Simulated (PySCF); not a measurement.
# BHCl$_{2}$: frequency calculation

The run: frequency calculation of BHCl$_{2}$. Method and program: RKS PBE0-D4/def2-TZVP, density fitting (PySCF 2.14.0).

The geometry comes from this level: PBE0-D4/def2-TZVP.

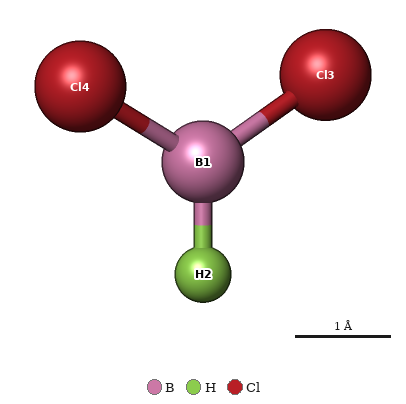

The input geometry (ball-and-stick view, seen at a tilt; atoms are numbered from 1 in the order of the input).

## Input file
```python
import json, numpy as np
from pyscf import gto, scf, dft, mp, cc
EV, BOHR = 27.211386245988, 0.529177210903
mol = gto.M(atom="""
B -0.674125 -0.513121 -0.739470
H -0.006613 0.277144 -1.320867
Cl -0.104789 -2.139529 -0.545685
Cl -2.208477 -0.029194 -0.092521
""", basis="def2-tzvp", charge=0, spin=0, max_memory=7225, verbose=0)
def mean_field(mol, dm=None):
    mf = dft.RKS(mol, xc="pbe0").density_fit()
    mf.conv_tol = 1e-9; mf.grids.level = 4
    mf.kernel(dm0=dm)
    if not mf.converged: mf = mf.newton().run(mf.mo_coeff, mf.mo_occ)
    assert mf.converged
    return mf
def d4(mol):
    from pyscf.dispersion.dftd4 import DFTD4Dispersion
    real = gto.M(atom=[(mol.atom_pure_symbol(i), mol.atom_coord(i)) for i in range(4)], unit='B', charge=mol.charge, spin=None, basis='def2-svp', verbose=0)
    r = DFTD4Dispersion(real, xc="pbe0", atm=True).get_dispersion(grad=True); return r["energy"], r["gradient"]
def energy_and_gradient(mol, dm=None):
    mf = mean_field(mol, dm); e, g = d4(mol)
    return mf, (mf.e_tot + e) * EV, (mf.nuc_grad_method().kernel()[:4] + g) * EV / BOHR
out = {}
from pyscf.hessian import thermo
mf = mean_field(mol); n = mol.natm; h = mf.Hessian().kernel(); x0 = mol.atom_coords()
for i in range(n):
    for a in range(3):
        g = []
        for s in (1, -1):
            x = x0.copy(); x[i, a] += s * 0.005; g.append(d4(mol.set_geom_(x, unit='B', inplace=False))[1])
        h[i, :, a, :] += (g[0] - g[1]) / 0.01
for i in range(n): h[i, i] -= h[i].sum(0)  # translational sum rule: the analytic Hessian lacks the grid's response
w = thermo.harmonic_analysis(mol, h, imaginary_freq=False)['freq_wavenumber']; r = w[w > 0] * 1.239842e-4; T = [298.15, 498.15, 698.15, 898.15]
print("Vibrations: " + " ".join(f"{a:.2f}" for a in w) + f" cm⁻¹, zero-point energy {r.sum() / 2:.6f} eV")
A = [r.sum() / 2 + 8.617333e-5 * t * np.log(1 - np.exp(-r / 8.617333e-5 / t)).sum() for t in T]
out.update(energy=(mf.e_tot + d4(mol)[0]) * EV, converged=True, hessian=(h.transpose(0, 2, 1, 3).reshape(3 * n, -1) * EV / BOHR**2).round(5).tolist(), temperatures=T, free_energy=A)
out['s2'] = mf.spin_square()[0]; out['nelec'] = mol.nelec
print(f"Total energy {out['energy']:.6f} eV, <S^2> {out['s2']:.4f}")
json.dump(out, open("out.json", "w"), default=float)
```

Hardware: 4 threads of Oxide Virtual Turin-like, 27 GiB of memory available, shared host.

Run as:
```bash
OMP_NUM_THREADS=4 python run.py
```

## The program's output
```
Vibrations: 289.95 746.18 784.21 913.18 1097.05 2698.53 cm⁻¹, zero-point energy 0.404753 eV
Total energy -25731.674913 eV, <S^2> 0.0000
```

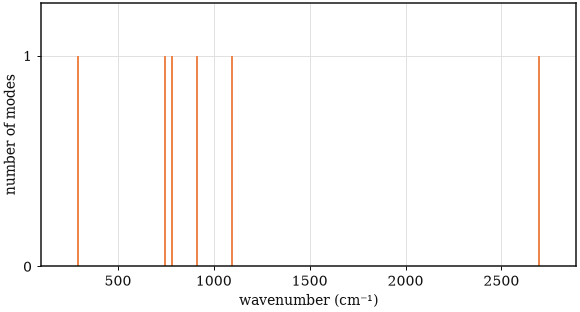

Harmonic vibrational wavenumbers from the force constants; neighbouring modes closer than 11 cm⁻¹ are counted in one stick. 6 modes from 290 to 2699 cm⁻¹, none imaginary.

## Summary

```csv
quantity,value
outcome,converged
total energy,−25731.6749 eV
wall time,29 s (CPU time 1.7 min)
peak memory,1.5 GiB
```
